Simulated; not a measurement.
# Si63C defect cell: relaxing the atoms and phonons

Aim: for Si63C defect cell, 2 runs in a chain (relaxing the atoms and phonons).

Method: DFT r2SCAN, scalar-relativistic, plane waves, PAW.

**1. Starting point**

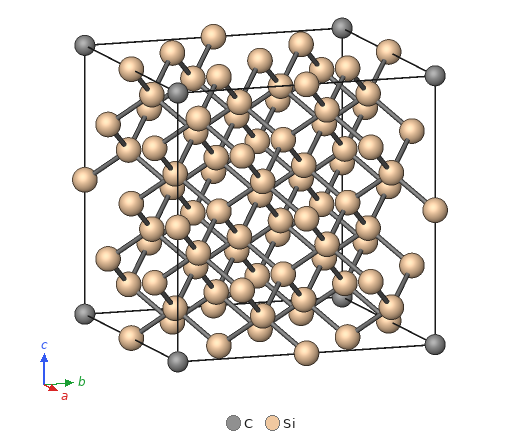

The starting structure, seen slightly off an axis (carbon grey, silicon light orange). Atoms on the faces are drawn again on the opposite ones.

Coordinates:

```
C Si
1.0
    10.86200    0.00000    0.00000
     0.00000   10.86200    0.00000
     0.00000    0.00000   10.86200
C Si
1 63
Direct
  0.00000 0.00000 0.00000
  0.12500 0.12500 0.12500
  0.12500 0.87500 0.87500
  0.87500 0.12500 0.87500
  0.87500 0.87500 0.12500
  0.00000 0.25000 0.25000
  0.00000 0.25000 0.75000
  0.00000 0.75000 0.25000
  0.00000 0.75000 0.75000
  0.25000 0.00000 0.25000
  0.25000 0.00000 0.75000
  0.75000 0.00000 0.25000
  0.75000 0.00000 0.75000
  0.25000 0.25000 0.00000
  0.25000 0.75000 0.00000
  0.75000 0.25000 0.00000
  0.75000 0.75000 0.00000
  0.12500 0.12500 0.62500
  0.12500 0.62500 0.12500
  0.62500 0.12500 0.12500
  0.12500 0.37500 0.87500
  0.12500 0.87500 0.37500
  0.62500 0.87500 0.87500
  0.37500 0.12500 0.87500
  0.87500 0.12500 0.37500
  0.87500 0.62500 0.87500
  0.37500 0.87500 0.12500
  0.87500 0.37500 0.12500
  0.87500 0.87500 0.62500
  0.00000 0.00000 0.50000
  0.00000 0.50000 0.00000
  0.50000 0.00000 0.00000
  0.12500 0.62500 0.62500
  0.62500 0.12500 0.62500
  0.62500 0.62500 0.12500
  0.12500 0.37500 0.37500
  0.62500 0.37500 0.87500
  0.62500 0.87500 0.37500
  0.37500 0.12500 0.37500
  0.37500 0.62500 0.87500
  0.87500 0.62500 0.37500
  0.37500 0.37500 0.12500
  0.37500 0.87500 0.62500
  0.87500 0.37500 0.62500
  0.50000 0.25000 0.25000
  0.50000 0.25000 0.75000
  0.50000 0.75000 0.25000
  0.50000 0.75000 0.75000
  0.25000 0.50000 0.25000
  0.25000 0.50000 0.75000
  0.75000 0.50000 0.25000
  0.75000 0.50000 0.75000
  0.25000 0.25000 0.50000
  0.25000 0.75000 0.50000
  0.75000 0.25000 0.50000
  0.75000 0.75000 0.50000
  0.62500 0.62500 0.62500
  0.62500 0.37500 0.37500
  0.37500 0.62500 0.37500
  0.37500 0.37500 0.62500
  0.00000 0.50000 0.50000
  0.50000 0.00000 0.50000
  0.50000 0.50000 0.00000
  0.50000 0.50000 0.50000
```

**2. Relaxing the atoms: Si63C defect cell, no spin**

input.yaml

```yaml
crystal:
  lattice:
    - [10.862, 0.0, 0.0]
    - [0.0, 10.862, 0.0]
    - [0.0, 0.0, 10.862]
  atoms:
    - { symbol: C, position: [0.0, 0.0, 0.0] }
    - { symbol: Si, position: [0.125, 0.125, 0.125] }
    - { symbol: Si, position: [0.125, 0.875, 0.875] }
    - { symbol: Si, position: [0.875, 0.125, 0.875] }
    - { symbol: Si, position: [0.875, 0.875, 0.125] }
    - { symbol: Si, position: [0.0, 0.25, 0.25] }
    - { symbol: Si, position: [0.0, 0.25, 0.75] }
    - { symbol: Si, position: [0.0, 0.75, 0.25] }
    - { symbol: Si, position: [0.0, 0.75, 0.75] }
    - { symbol: Si, position: [0.25, 0.0, 0.25] }
    - { symbol: Si, position: [0.25, 0.0, 0.75] }
    - { symbol: Si, position: [0.75, 0.0, 0.25] }
    - { symbol: Si, position: [0.75, 0.0, 0.75] }
    - { symbol: Si, position: [0.25, 0.25, 0.0] }
    - { symbol: Si, position: [0.25, 0.75, 0.0] }
    - { symbol: Si, position: [0.75, 0.25, 0.0] }
    - { symbol: Si, position: [0.75, 0.75, 0.0] }
    - { symbol: Si, position: [0.125, 0.125, 0.625] }
    - { symbol: Si, position: [0.125, 0.625, 0.125] }
    - { symbol: Si, position: [0.625, 0.125, 0.125] }
    - { symbol: Si, position: [0.125, 0.375, 0.875] }
    - { symbol: Si, position: [0.125, 0.875, 0.375] }
    - { symbol: Si, position: [0.625, 0.875, 0.875] }
    - { symbol: Si, position: [0.375, 0.125, 0.875] }
    - { symbol: Si, position: [0.875, 0.125, 0.375] }
    - { symbol: Si, position: [0.875, 0.625, 0.875] }
    - { symbol: Si, position: [0.375, 0.875, 0.125] }
    - { symbol: Si, position: [0.875, 0.375, 0.125] }
    - { symbol: Si, position: [0.875, 0.875, 0.625] }
    - { symbol: Si, position: [0.0, 0.0, 0.5] }
    - { symbol: Si, position: [0.0, 0.5, 0.0] }
    - { symbol: Si, position: [0.5, 0.0, 0.0] }
    - { symbol: Si, position: [0.125, 0.625, 0.625] }
    - { symbol: Si, position: [0.625, 0.125, 0.625] }
    - { symbol: Si, position: [0.625, 0.625, 0.125] }
    - { symbol: Si, position: [0.125, 0.375, 0.375] }
    - { symbol: Si, position: [0.625, 0.375, 0.875] }
    - { symbol: Si, position: [0.625, 0.875, 0.375] }
    - { symbol: Si, position: [0.375, 0.125, 0.375] }
    - { symbol: Si, position: [0.375, 0.625, 0.875] }
    - { symbol: Si, position: [0.875, 0.625, 0.375] }
    - { symbol: Si, position: [0.375, 0.375, 0.125] }
    - { symbol: Si, position: [0.375, 0.875, 0.625] }
    - { symbol: Si, position: [0.875, 0.375, 0.625] }
    - { symbol: Si, position: [0.5, 0.25, 0.25] }
    - { symbol: Si, position: [0.5, 0.25, 0.75] }
    - { symbol: Si, position: [0.5, 0.75, 0.25] }
    - { symbol: Si, position: [0.5, 0.75, 0.75] }
    - { symbol: Si, position: [0.25, 0.5, 0.25] }
    - { symbol: Si, position: [0.25, 0.5, 0.75] }
    - { symbol: Si, position: [0.75, 0.5, 0.25] }
    - { symbol: Si, position: [0.75, 0.5, 0.75] }
    - { symbol: Si, position: [0.25, 0.25, 0.5] }
    - { symbol: Si, position: [0.25, 0.75, 0.5] }
    - { symbol: Si, position: [0.75, 0.25, 0.5] }
    - { symbol: Si, position: [0.75, 0.75, 0.5] }
    - { symbol: Si, position: [0.625, 0.625, 0.625] }
    - { symbol: Si, position: [0.625, 0.375, 0.375] }
    - { symbol: Si, position: [0.375, 0.625, 0.375] }
    - { symbol: Si, position: [0.375, 0.375, 0.625] }
    - { symbol: Si, position: [0.0, 0.5, 0.5] }
    - { symbol: Si, position: [0.5, 0.0, 0.5] }
    - { symbol: Si, position: [0.5, 0.5, 0.0] }
    - { symbol: Si, position: [0.5, 0.5, 0.5] }
scf:
  occupations: { method: fixed }
output:
  forces: true
  stress: false
  eigenvalues: true
kpoints:
  mp_grid: { grid: [2, 2, 2], shift: [0.5, 0.5, 0.5] }
hamiltonian:
  xc: r2scan
relax:
  f_tol: 0.004
  max_steps: 60
```

Run with:

```
> dft run input.yaml --threads 8 --pin off --max-ram 18432MiB --backend cpu --events-out ev --progress --plain --runs-dir out
```

The log of the run:

```text
Warning: RAYON_NUM_THREADS=8 ignored (pool sized by the plan → 8); use --threads N
Engine: dft, aarch64-unknown-linux-gnu
Pseudopotentials: kind: paw
Pseudopotential: C, paw, valence charge 4, recommended cutoff 500 eV (meta_gga), C.paw
Pseudopotential: Si, paw, valence charge 4, recommended cutoff 500 eV (meta_gga), Si.paw
Functional definition: r2SCAN
  parameter k0 = 0.174
  parameter k1 = 0.065
  parameter a1 = 4.9479
  exchange = r2scan_x(k0 = k0, k1 = k1, a1 = a1)
  correlation = r2scan_c
Crystal: 64 atoms, lattice volume = 1281.532 Å³
Basis set: ecut = 500 eV, 32531 PW (Γ), exchange–correlation on 320×320×320 points (64 copies of the dense FFT grid, shifted against one another)
Bands: 192, of which v1, the nominal top of the filled ones, is band 128 counted from 1 (127 counted from 0)
Symmetry: 24 space group operations
Space group: P-43m (ITA 215), of the structure as read, at distance tolerance 1.1e-4 Å
k-points: 1 of 8 (time reversal used)
Non-local potential: C, projectors of the file, l = 0: 2, l = 1: 2, l = 2: 1
Non-local potential: Si, projectors of the file, l = 0: 2, l = 1: 2, l = 2: 2
PAW form: soft (Blöchl's): semilocal exchange-correlation on the pseudo side does not see the compensation charge
PAW frozen core: C, regenerated for the run's functional (the file was generated under x = pbe(κ = 0.804, μ = 0.2195149727645171), c = pbe(β = 0.06672455060314922))
PAW frozen core: Si, regenerated for the run's functional (the file was generated under x = pbe(κ = 0.804, μ = 0.2195149727645171), c = pbe(β = 0.06672455060314922))
PAW one-centre angular grid: C, 302 points (default); XC on 239 of its mesh's 2573 points in the sphere
PAW one-centre angular grid: Si, 302 points (default); XC on 160 Gauss nodes
Initial density: superposition of atomic densities (neutral atoms: chi_scale 0, normalization atom), corrected by the library's trained network
Initial wavefunctions: pseudopotential atomic-orbital guess
Functional: x = r2scan, c = r2scan; τ floored in thin density (d = 2e-4 eV/Å³)
SCF iter   1: F=—  HF=-40508.832436 eV  |F-HF|=—  |Δ(HF+E_count)|=         —  Δρ=3.46e-3  dr2=1.42e-1  dr2_τ=4.00e-1  ethr=1.77e-3  ⟨swp⟩=5.0  Hψ=718  notcnv=0  defer=61
preconditioner: auto → Resta (q_TF=auto, 2.086 Å⁻¹)  ε∞=4.9  [insulator: Δε(μ)=1.257 eV  Ē_g=8.387 eV  n_scr=202 (ndim 8)  ℏωp=16.6 eV  f_vac=0.000  ε∞_Penn≈4.9]
SCF iter   2: F=—  HF=-40509.311943 eV  |F-HF|=—  |Δ(HF+E_count)|=   4.80e-1  Δρ=2.25e-3  dr2=5.24e-2  dr2_τ=1.10e-3  ethr=5.54e-5  ⟨swp⟩=2.0  Hψ=348  notcnv=0  defer=61
SCF iter   3: F=—  HF=-40509.306803 eV  |F-HF|=—  |Δ(HF+E_count)|=   5.14e-3  Δρ=1.01e-3  dr2=2.03e-2  dr2_τ=1.68e-3  ethr=2.05e-5  ⟨swp⟩=2.0  Hψ=260  notcnv=0  defer=61
SCF iter   4: F=—  HF=-40509.303056 eV  |F-HF|=—  |Δ(HF+E_count)|=   3.75e-3  Δρ=1.15e-4  dr2=1.47e-4  dr2_τ=1.38e-5  ethr=7.91e-6  ⟨swp⟩=2.0  Hψ=253  notcnv=0  defer=61
SCF iter   5: F=—  HF=-40509.303026 eV  |F-HF|=—  |Δ(HF+E_count)|=   3.08e-5  Δρ=2.41e-5  dr2=5.43e-6  dr2_τ=1.39e-7  ethr=5.73e-8  ⟨swp⟩=2.0  Hψ=263  notcnv=0  defer=58
SCF iter   6: F=—  HF=-40509.303031 eV  |F-HF|=—  |Δ(HF+E_count)|=   5.43e-6  Δρ=5.79e-6  dr2=6.05e-7  dr2_τ=1.15e-8  ethr=2.12e-9  ⟨swp⟩=2.0  Hψ=263  notcnv=0  defer=58
SCF iter   7: F=-40509.303031 eV  HF=-40509.303031 eV  |F-HF|=1.70e-8  |Δ(HF+E_count)|=   2.22e-7  Δρ=1.24e-6  dr2=5.23e-8  dr2_τ=5.96e-10  ethr=1.56e-10  ⟨swp⟩=19.0  Hψ=1393  notcnv=0
SCF 1 converged in 7 iterations: F = -40509.303031 eV  dr2 = 5.23e-8
relax step   1: F+E_penalty+E_count = -40509.30303114 eV  Δ(F+E_penalty+E_count) = +0.000e0 eV  max|allowed force component| = 1.405e0 eV/Å  Δτ_max = 0.0000 Å  (7 SCF iters, dr2 threshold 4.00e-7 eV, accepted)
[... 11 lines left out ...]
relax step   2: F+E_penalty+E_count = -40510.88290276 eV  Δ(F+E_penalty+E_count) = -1.580e0 eV  max|allowed force component| = 7.142e-1 eV/Å  Δτ_max = 0.1999 Å  (6 SCF iters, dr2 threshold 1.00e-4 eV, accepted)
[... 16 lines left out ...]
relax step   4: F+E_penalty+E_count = -40511.28905150 eV  Δ(F+E_penalty+E_count) = -1.099e-1 eV  max|allowed force component| = 2.109e-2 eV/Å  Δτ_max = 0.0549 Å  (5 SCF iters, dr2 threshold 5.10e-5 eV, accepted)
[... 14 lines left out ...]
relax step   6: F+E_penalty+E_count = -40511.28994506 eV  Δ(F+E_penalty+E_count) = -8.923e-4 eV  max|allowed force component| = 7.631e-4 eV/Å  Δτ_max = 0.0026 Å  (5 SCF iters, dr2 threshold 2.87e-8 eV, accepted)
[... 5 lines left out ...]
relax step   7: F+E_penalty+E_count = -40511.28994506 eV  Δ(F+E_penalty+E_count) = -4.431e-9 eV  max|allowed force component| = 7.604e-4 eV/Å  Δτ_max = 0.0000 Å  (2 SCF iters, accepted)
[... 3 lines left out ...]
SCF 8 converged in 2 iterations: F = -40511.289945 eV  dr2 = 3.71e-9
SCF converged after 2 iterations
Free energy (F): -40511.289945 eV
Harris-Foulkes:  -40511.289945 eV  (|F-HF|=1.85e-9)
Internal energy: -40511.289945 eV  (E = F + TS)
E sigma→0 (E₀):  -40511.289945 eV
Fermi energy:    5.795438 eV
--- Per-component energies (eV) ---
  E_band       = 198.295690
  E_kinetic    = 2623.509775
  E_local      = -1853.275196  (includes V_loc(G=0)·N_el)
  E_nonlocal   = 1595.550994
  E_hartree    = 530.645669
  E_xc         = -3287.468144
  E_vxc        = -3192.872297  (∫ρ·V_xc dr)
  E_paw        = -32827.893211  (= ΣΔE_a)
  E_vpaw       = -161.844482  (= ΣTr[D̂ρ^β])
  E_aug_tail   = 0.000272  (compensation charges beyond the density's cutoff)
  E_vtau       = 125.935396  (kinetic-family band-sum trace: ∫τ·v_τ [+ j·A + Jᵃ·Aᵃ] dr)
  E_ewald      = -7287.520053
  E_core_change = -4.840052  (= ΣΔE_core)
  E_smearing   = -0.000000  (= −TS)
  E_closure    = 0.000000  (closes the sum)
  Σ components = -40511.289945   (vs F -40511.289945, Δ=0.00e0)
--- Forces (eV/Å), atoms counted from 1 ---
  atom   1  C     -0.00000000     0.00000000     0.00000000
  atom   2  Si    -0.00046745    -0.00046745    -0.00046745
  atom   3  Si    -0.00046745     0.00046745     0.00046745
  atom   4  Si     0.00046745    -0.00046745     0.00046745
  atom   5  Si     0.00046745     0.00046745    -0.00046745
  atom   6  Si     0.00038258     0.00019309     0.00019309
  atom   7  Si    -0.00038258     0.00019309    -0.00019309
  atom   8  Si    -0.00038258    -0.00019309     0.00019309
  atom   9  Si     0.00038258    -0.00019309    -0.00019309
  atom  10  Si     0.00019309     0.00038258     0.00019309
  atom  11  Si     0.00019309    -0.00038258    -0.00019309
  atom  12  Si    -0.00019309    -0.00038258     0.00019309
  atom  13  Si    -0.00019309     0.00038258    -0.00019309
  atom  14  Si     0.00019309     0.00019309     0.00038258
  atom  15  Si     0.00019309    -0.00019309    -0.00038258
  atom  16  Si    -0.00019309     0.00019309    -0.00038258
  atom  17  Si    -0.00019309    -0.00019309     0.00038258
  atom  18  Si    -0.00056682    -0.00056682    -0.00064353
  atom  19  Si    -0.00056682    -0.00064353    -0.00056682
  atom  20  Si    -0.00064353    -0.00056682    -0.00056682
  atom  21  Si    -0.00056682     0.00064353     0.00056682
  atom  22  Si    -0.00056682     0.00056682     0.00064353
  atom  23  Si    -0.00064353     0.00056682     0.00056682
  atom  24  Si     0.00064353    -0.00056682     0.00056682
  atom  25  Si     0.00056682    -0.00056682     0.00064353
  atom  26  Si     0.00056682    -0.00064353     0.00056682
  atom  27  Si     0.00064353     0.00056682    -0.00056682
  atom  28  Si     0.00056682     0.00064353    -0.00056682
  atom  29  Si     0.00056682     0.00056682    -0.00064353
  atom  30  Si    -0.00000000     0.00000000    -0.00000000
  atom  31  Si    -0.00000000     0.00000000     0.00000000
  atom  32  Si    -0.00000000     0.00000000     0.00000000
  atom  33  Si    -0.00075964     0.00009564     0.00009564
  atom  34  Si     0.00009564    -0.00075964     0.00009564
  atom  35  Si     0.00009564     0.00009564    -0.00075964
  atom  36  Si    -0.00075964    -0.00009564    -0.00009564
  atom  37  Si     0.00009564    -0.00009564     0.00075964
  atom  38  Si     0.00009564     0.00075964    -0.00009564
  atom  39  Si    -0.00009564    -0.00075964    -0.00009564
  atom  40  Si    -0.00009564     0.00009564     0.00075964
  atom  41  Si     0.00075964     0.00009564    -0.00009564
  atom  42  Si    -0.00009564    -0.00009564    -0.00075964
  atom  43  Si    -0.00009564     0.00075964     0.00009564
  atom  44  Si     0.00075964    -0.00009564     0.00009564
  atom  45  Si     0.00032940    -0.00008857    -0.00008857
  atom  46  Si    -0.00032940    -0.00008857     0.00008857
  atom  47  Si    -0.00032940     0.00008857    -0.00008857
  atom  48  Si     0.00032940     0.00008857     0.00008857
  atom  49  Si    -0.00008857     0.00032940    -0.00008857
  atom  50  Si    -0.00008857    -0.00032940     0.00008857
  atom  51  Si     0.00008857    -0.00032940    -0.00008857
  atom  52  Si     0.00008857     0.00032940     0.00008857
  atom  53  Si    -0.00008857    -0.00008857     0.00032940
  atom  54  Si    -0.00008857     0.00008857    -0.00032940
  atom  55  Si     0.00008857    -0.00008857    -0.00032940
  atom  56  Si     0.00008857     0.00008857     0.00032940
  atom  57  Si     0.00054476     0.00054476     0.00054476
  atom  58  Si     0.00054476    -0.00054476    -0.00054476
  atom  59  Si    -0.00054476     0.00054476    -0.00054476
  atom  60  Si    -0.00054476    -0.00054476     0.00054476
  atom  61  Si    -0.00000000     0.00000000     0.00000000
  atom  62  Si    -0.00000000     0.00000000     0.00000000
  atom  63  Si    -0.00000000     0.00000000     0.00000000
  atom  64  Si    -0.00000000     0.00000000     0.00000000
  max |Σ_I F_I| component: 4.09e-17 eV/Å
--- Band table (eV) ---
[... 1 line left out ...]
--- Relaxed structure (7 steps of the walk, 7 accepted, 0 SCFs on fresh bases) ---
  F+E_penalty+E_count = -40511.28994506 eV   max|allowed force component| = 7.604e-4 eV/Å
  atoms:
    - { symbol: C, position: [-3.3804896210157055e-20, -3.657323257800284e-20, -1.1221509953037555e-19] }
    - { symbol: Si, position: [0.10749290541297417, 0.10749290541297417, 0.10749290541297418] }
    - { symbol: Si, position: [0.10749290541297421, 0.8925070945870258, 0.8925070945870258] }
    - { symbol: Si, position: [0.8925070945870258, 0.10749290541297417, 0.8925070945870258] }
    - { symbol: Si, position: [0.8925070945870258, 0.8925070945870258, 0.10749290541297417] }
    - { symbol: Si, position: [-0.00045660021369266137, 0.24417730445853622, 0.24417730445853622] }
    - { symbol: Si, position: [0.0004566002136926617, 0.24417730445853622, 0.7558226955414636] }
    - { symbol: Si, position: [0.0004566002136926617, 0.7558226955414636, 0.24417730445853622] }
    - { symbol: Si, position: [-0.00045660021369266153, 0.7558226955414636, 0.7558226955414636] }
    - { symbol: Si, position: [0.24417730445853622, -0.00045660021369266137, 0.24417730445853622] }
    - { symbol: Si, position: [0.24417730445853622, 0.000456600213692662, 0.7558226955414636] }
    - { symbol: Si, position: [0.7558226955414636, 0.0004566002136926617, 0.24417730445853622] }
    - { symbol: Si, position: [0.7558226955414636, -0.00045660021369266153, 0.7558226955414636] }
    - { symbol: Si, position: [0.24417730445853622, 0.24417730445853622, -0.000456600213692662] }
    - { symbol: Si, position: [0.24417730445853622, 0.7558226955414636, 0.000456600213692662] }
    - { symbol: Si, position: [0.7558226955414636, 0.24417730445853622, 0.0004566002136926617] }
    - { symbol: Si, position: [0.7558226955414636, 0.7558226955414636, -0.00045660021369266186] }
    - { symbol: Si, position: [0.12518119071916195, 0.12518119071916195, 0.6252710457932362] }
    - { symbol: Si, position: [0.12518119071916195, 0.6252710457932362, 0.12518119071916195] }
    - { symbol: Si, position: [0.6252710457932362, 0.12518119071916195, 0.12518119071916195] }
    - { symbol: Si, position: [0.12518119071916195, 0.3747289542067639, 0.8748188092808381] }
    - { symbol: Si, position: [0.12518119071916195, 0.8748188092808381, 0.3747289542067639] }
    - { symbol: Si, position: [0.6252710457932362, 0.8748188092808381, 0.8748188092808381] }
    - { symbol: Si, position: [0.3747289542067639, 0.12518119071916195, 0.8748188092808381] }
    - { symbol: Si, position: [0.8748188092808381, 0.12518119071916195, 0.3747289542067639] }
    - { symbol: Si, position: [0.8748188092808381, 0.6252710457932362, 0.8748188092808381] }
    - { symbol: Si, position: [0.3747289542067639, 0.8748188092808381, 0.12518119071916195] }
    - { symbol: Si, position: [0.8748188092808381, 0.3747289542067639, 0.12518119071916195] }
    - { symbol: Si, position: [0.8748188092808381, 0.8748188092808381, 0.6252710457932362] }
    - { symbol: Si, position: [-3.380489621015882e-20, -3.657323257800272e-20, 0.5] }
    - { symbol: Si, position: [-3.38048962101587e-20, 0.5, -1.1221509953037546e-19] }
    - { symbol: Si, position: [0.5, -3.657323257800282e-20, -1.122150995303754e-19] }
    - { symbol: Si, position: [0.12466157538269534, 0.6277964475623341, 0.6277964475623341] }
    - { symbol: Si, position: [0.6277964475623341, 0.12466157538269534, 0.6277964475623341] }
    - { symbol: Si, position: [0.6277964475623341, 0.6277964475623341, 0.12466157538269534] }
    - { symbol: Si, position: [0.12466157538269534, 0.37220355243766595, 0.37220355243766595] }
    - { symbol: Si, position: [0.6277964475623341, 0.37220355243766595, 0.8753384246173047] }
    - { symbol: Si, position: [0.6277964475623341, 0.8753384246173047, 0.37220355243766595] }
    - { symbol: Si, position: [0.37220355243766595, 0.12466157538269534, 0.37220355243766595] }
    - { symbol: Si, position: [0.37220355243766595, 0.6277964475623341, 0.8753384246173047] }
    - { symbol: Si, position: [0.8753384246173047, 0.6277964475623341, 0.37220355243766595] }
    - { symbol: Si, position: [0.37220355243766595, 0.37220355243766595, 0.12466157538269534] }
    - { symbol: Si, position: [0.37220355243766595, 0.8753384246173047, 0.6277964475623341] }
    - { symbol: Si, position: [0.8753384246173047, 0.37220355243766595, 0.6277964475623341] }
    - { symbol: Si, position: [0.49958776118979015, 0.24989791106317277, 0.24989791106317277] }
    - { symbol: Si, position: [0.5004122388102099, 0.24989791106317277, 0.7501020889368273] }
    - { symbol: Si, position: [0.5004122388102099, 0.7501020889368273, 0.24989791106317277] }
    - { symbol: Si, position: [0.49958776118979015, 0.7501020889368273, 0.7501020889368273] }
    - { symbol: Si, position: [0.24989791106317277, 0.49958776118979015, 0.24989791106317277] }
    - { symbol: Si, position: [0.24989791106317277, 0.5004122388102099, 0.7501020889368273] }
    - { symbol: Si, position: [0.7501020889368273, 0.5004122388102099, 0.24989791106317277] }
    - { symbol: Si, position: [0.7501020889368273, 0.49958776118979015, 0.7501020889368273] }
    - { symbol: Si, position: [0.24989791106317277, 0.24989791106317277, 0.49958776118979015] }
    - { symbol: Si, position: [0.24989791106317277, 0.7501020889368273, 0.5004122388102099] }
    - { symbol: Si, position: [0.7501020889368273, 0.24989791106317277, 0.5004122388102099] }
    - { symbol: Si, position: [0.7501020889368273, 0.7501020889368273, 0.49958776118979015] }
    - { symbol: Si, position: [0.6248833895467582, 0.6248833895467582, 0.6248833895467582] }
    - { symbol: Si, position: [0.6248833895467582, 0.37511661045324196, 0.37511661045324196] }
    - { symbol: Si, position: [0.37511661045324196, 0.6248833895467582, 0.37511661045324196] }
    - { symbol: Si, position: [0.37511661045324196, 0.37511661045324196, 0.6248833895467582] }
    - { symbol: Si, position: [-3.3804896210158553e-20, 0.5, 0.5] }
    - { symbol: Si, position: [0.5, -3.6573232578002946e-20, 0.5] }
    - { symbol: Si, position: [0.5, 0.5, -1.122150995303755e-19] }
    - { symbol: Si, position: [0.5, 0.5, 0.5] }
```

Wall time 2.5 min (8 threads of Arm Neoverse N1, shared host); peak memory 3.3 GiB.

Relaxation path:

| step | energy from step 1 (eV/cell) | largest force component (eV/Å) |
| --- | --- | --- |
| 1 | 0.0000 | 1.4046 |
| 2 | -1.5799 | 0.7142 |
| 3 | -1.8761 | 0.4443 |
| 4 | -1.9860 | 0.0211 |
| 5 | -1.9860 | 0.0214 |
| 6 | -1.9869 | 0.0008 |
| 7 | -1.9869 | 0.0008 |

Step 1 is the start.

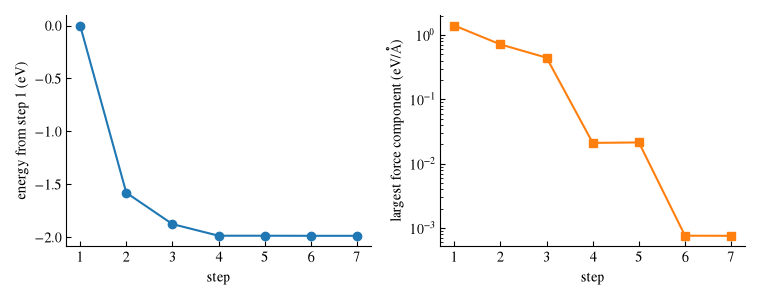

Energy and largest force along the relaxation.

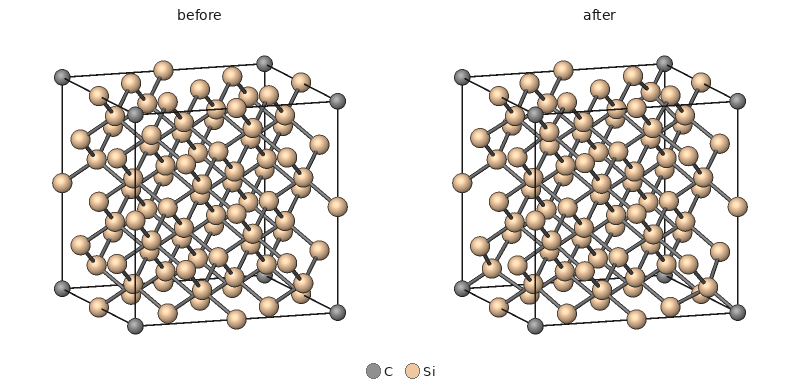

Before and after, at one scale.

[end of part 1 of 2]
